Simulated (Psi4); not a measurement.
# C2H3BrO (acetyl bromide) at CCSD/6-31G(d) (spherical functions)

Aim: the energy change on altering one bond length of C2H3BrO (acetyl bromide) at CCSD/6-31G* (spherical functions), from 2 runs. 

The results are computed with Psi4 1.11.

2 further runs of the same task are left out: 2 set aside as unsound or not needed.

## Step 1: Starting point

C2H3BrO has 7 atoms, charge 0, and is taken as a singlet. As SMILES, `CC(=O)Br`. The coordinates come from a PBE0-D4/def2-TZVP relaxation.

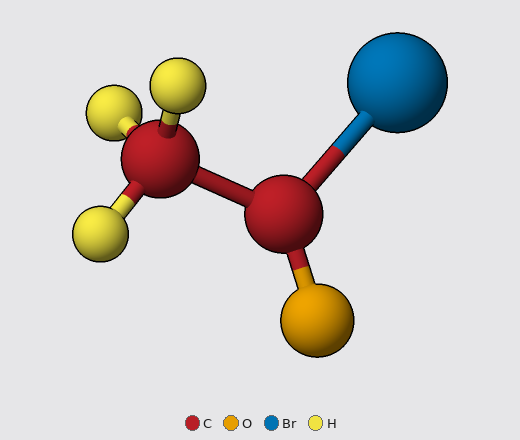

Viewed from a chosen angle; carbon red, oxygen amber, bromine blue, hydrogen yellow.

## Step 2: The energy at CCSD/6-31G(d) (spherical functions)

calc.dat

```
memory 2.2 GB

molecule {
  C      0.317220     0.588950     0.223620
  C     -0.346220    -0.731400     0.032370
  O     -0.609500    -1.539260     0.844740
  Br    -0.791980    -1.052340    -1.866800
  H      0.547050     0.728270     1.279450
  H     -0.343270     1.379670    -0.135480
  H      1.226720     0.626100    -0.377900
  units angstrom
  symmetry c1
  no_reorient
  no_com
}

set basis 6-31G*
set puream true
set e_convergence 1e-09
set d_convergence 1e-08
set scf_type pk
set num_frozen_docc 12

e, wfn = energy('ccsd', return_wfn=True)
```

Started as:

```
$ psi4 calc.dat calc.out -n 1
```

calc.out, cut to the lines that bear on the results:

```text
[...]
  Running in c1 symmetry.
[...]
  Nuclear repulsion =  229.004579558639108
[...]
  Multiplicity = 1
[...]
  Nalpha       = 29
  Nbeta        = 29
[...]
    Number of basis functions: 80
[...]
   @RHF iter   1: -2724.15566299089778   -2.11962e+00   1.51259e-02 DIIS/ADIIS
[...]
   @RHF iter  13: -2724.44724295528795    0.00000e+00   6.16942e-09 DIIS
[...]
    Orbital Energies [Eh]
    ---------------------
    Doubly Occupied:
       1A   -490.017403     2A    -65.196745     3A    -58.555302
       4A    -58.553944     5A    -58.553808     6A    -20.612964
       7A    -11.415374     8A    -11.268214     9A     -9.856004
      10A     -7.468250    11A     -7.460420    12A     -7.459819
      13A     -3.188415    14A     -3.185189    15A     -3.184450
      16A     -3.176159    17A     -3.176146    18A     -1.461849
      19A     -1.078617    20A     -1.005935    21A     -0.773448
      22A     -0.675185    23A     -0.671331    24A     -0.646054
      25A     -0.582515    26A     -0.553872    27A     -0.433755
      28A     -0.423579    29A     -0.419801
[...]
  @RHF Final Energy: -2724.44724295528795
   => Energetics <=
    Nuclear Repulsion Energy =            229.0045795586391080
    One-Electron Energy =               -4244.7945498553099242
    Two-Electron Energy =                1291.3427273413824423
    Total Energy =                      -2724.4472429552879476
[...]
 Multipole Moments:
 ------------------------------------------------------------------------------------
     Multipole            Electronic (a.u.)      Nuclear  (a.u.)        Total (a.u.)
 ------------------------------------------------------------------------------------
 L = 1.  Multiply by 2.5417464519 to convert [e a0] to [Debye]
 Dipole X            :         59.7653376          -59.2217491            0.5435885
 Dipole Y            :         90.4096923          -89.3210045            1.0886878
 Dipole Z            :        106.4855368         -106.3501392            0.1353976
 Magnitude           :                                                    1.2243619
[...]
      * MP2 total energy                      = -2725.130294190706081
[...]
      * CCSD total energy                     = -2725.146054003394056
[...]
```

It took 11 s on 1 thread of AMD EPYC 9B45 (Zen 5), shared host; peak memory 0.42 GiB.

## Step 3: The distorted shape

input.json

```json
{
  "schema_name": "qcschema_input",
  "schema_version": 1,
  "molecule": {
    "schema_name": "qcschema_molecule",
    "schema_version": 2,
    "symbols": ["C", "C", "O", "Br", "H", "H", "H"],
    "geometry": [0.97391004, 0.66467148, 0.62616453, -0.27980986, -1.83042841, 0.26475441, -0.77733695, -3.35706256, 1.79991122, -1.12217417, -2.43691711, -3.32415675, 1.4082258, 0.92794812, 2.62139407, -0.64868629, 2.60719844, -0.2560201, 2.69261595, 0.73487481, -0.51054353],
    "molecular_charge": 0,
    "molecular_multiplicity": 1,
    "fix_symmetry": "c1"
  },
  "driver": "energy",
  "model": {
    "method": "ccsd",
    "basis": "6-31G*"
  },
  "keywords": {
    "reference": "rhf",
    "puream": true,
    "e_convergence": 1e-09,
    "d_convergence": 1e-08,
    "scf_type": "pk",
    "num_frozen_docc": 12
  }
}
```

Started as:

```
$ psi4 --qcschema input.json -n 1 --memory 2200MB
```

stdout, cut to the lines that bear on the results:

```text
[...]
  Running in c1 symmetry.
[...]
  Nuclear repulsion =  227.764215995254347
[...]
  Multiplicity = 1
[...]
  Nalpha       = 29
  Nbeta        = 29
[...]
    Number of basis functions: 80
[...]
   @RHF iter   1: -2724.10992833309047   -2.25518e+00   1.50966e-02 DIIS/ADIIS
[...]
   @RHF iter  14: -2724.40368930995010   -1.81899e-12   6.01788e-09 DIIS
[...]
    Orbital Energies [Eh]
    ---------------------
    Doubly Occupied:
       1A   -490.017212     2A    -65.196528     3A    -58.555100
       4A    -58.553724     5A    -58.553586     6A    -20.614680
       7A    -11.417704     8A    -11.300325     9A     -9.855768
      10A     -7.468067    11A     -7.460161    12A     -7.459543
      13A     -3.188254    14A     -3.184996    15A     -3.184241
      16A     -3.175853    17A     -3.175839    18A     -1.463407
      19A     -1.070761    20A     -0.998537    21A     -0.769068
      22A     -0.673742    23A     -0.673022    24A     -0.625711
      25A     -0.577230    26A     -0.513816    27A     -0.435340
      28A     -0.423102    29A     -0.418453
[...]
  @RHF Final Energy: -2724.40368930995010
   => Energetics <=
    Nuclear Repulsion Energy =            227.7642159952543466
    One-Electron Energy =               -4242.3282729668881075
    Two-Electron Energy =                1290.1603676616839493
    Total Energy =                      -2724.4036893099500958
[...]
 Multipole Moments:
 ------------------------------------------------------------------------------------
     Multipole            Electronic (a.u.)      Nuclear  (a.u.)        Total (a.u.)
 ------------------------------------------------------------------------------------
 L = 1.  Multiply by 2.5417464519 to convert [e a0] to [Debye]
 Dipole X            :         -3.9763353            4.5434813            0.5671460
 Dipole Y            :         -5.6963375            6.7517901            1.0554526
 Dipole Z            :        -10.2249110           10.3681163            0.1432053
 Magnitude           :                                                    1.2067073
[...]
      * MP2 total energy                      = -2725.091451345463611
[...]
      * CCSD total energy                     = -2725.109091224349413
[...]
```

The result, in JSON:

```text
{
 "driver": "energy",
 "model": {
  "method": "ccsd",
  "basis": "6-31G*"
 },
 "success": true,
 "return_result": -2725.1090912243494,
 "properties": {
  "calcinfo_nbasis": 80,
  "calcinfo_nmo": 80,
  "calcinfo_nalpha": 29,
  "calcinfo_nbeta": 29,
  "calcinfo_natom": 7,
  "nuclear_repulsion_energy": 227.76421599525435,
  "return_energy": -2725.1090912243494,
  "scf_one_electron_energy": -4242.328272966888,
  "scf_two_electron_energy": 1290.160367661684,
  "scf_dipole_moment": [0.5671459929998157, 1.0554526059101423, 0.14320529367727275],
  "scf_total_energy": -2724.40368930995,
  "scf_iterations": 14,
  "mp2_same_spin_correlation_energy": -0.19602426105094334,
  "mp2_opposite_spin_correlation_energy": -0.4917377744662365,
  "mp2_singles_energy": -2.5770443112801416e-26,
  "mp2_doubles_energy": -0.6877620355171798,
  "mp2_correlation_energy": -0.6877620355171798,
  "mp2_total_energy": -2725.0914513454636,
  "ccsd_same_spin_correlation_energy": -0.1746140861132235,
  "ccsd_opposite_spin_correlation_energy": -0.5307878282895702,
  "ccsd_singles_energy": 0.0,
  "ccsd_doubles_energy": -0.7054019144027937,
  "ccsd_correlation_energy": -0.7054019144027932,
  "ccsd_total_energy": -2725.1090912243494,
  "ccsd_iterations": 17
 }
}
```

Run time: 11 s. Hardware: 1 thread of AMD EPYC 9B45 (Zen 5), shared host; peak memory 0.42 GiB.

## Step 4: Outcome

Level: CCSD/6-31G* (spherical functions), 12 core orbitals frozen.

| quantity | value |
| --- | --- |
| first shape: total energy | -2725.14605 Eh |
| first shape: HOMO energy (Hartree–Fock orbitals) | -11.42 eV |
| first shape: LUMO energy (Hartree–Fock orbitals) | 3.52 eV |
| first shape: HOMO–LUMO gap (Hartree–Fock orbitals) | 14.94 eV |
| first shape: correlation energy (12 core orbitals frozen) | -698.8 mEh |
| first shape: T1 diagnostic | 0.013 |
| distorted shape: total energy | -2725.10909 Eh |
| distorted shape: HOMO energy (Hartree–Fock orbitals) | -11.39 eV |
| distorted shape: LUMO energy (Hartree–Fock orbitals) | 2.94 eV |
| distorted shape: HOMO–LUMO gap (Hartree–Fock orbitals) | 14.32 eV |
| distorted shape: correlation energy (12 core orbitals frozen) | -705.4 mEh |
| distorted shape: T1 diagnostic | 0.013 |
| energy change with the C1–H6 bond stretched from 1.091 to 1.418 Å | 1.006 eV |

In words: With the C1–H6 bond stretched from 1.091 to 1.418 Å the energy rises by 1.01 eV (23 kcal/mol). The first shape isn't relaxed at this level, so the change isn't measured from a minimum.
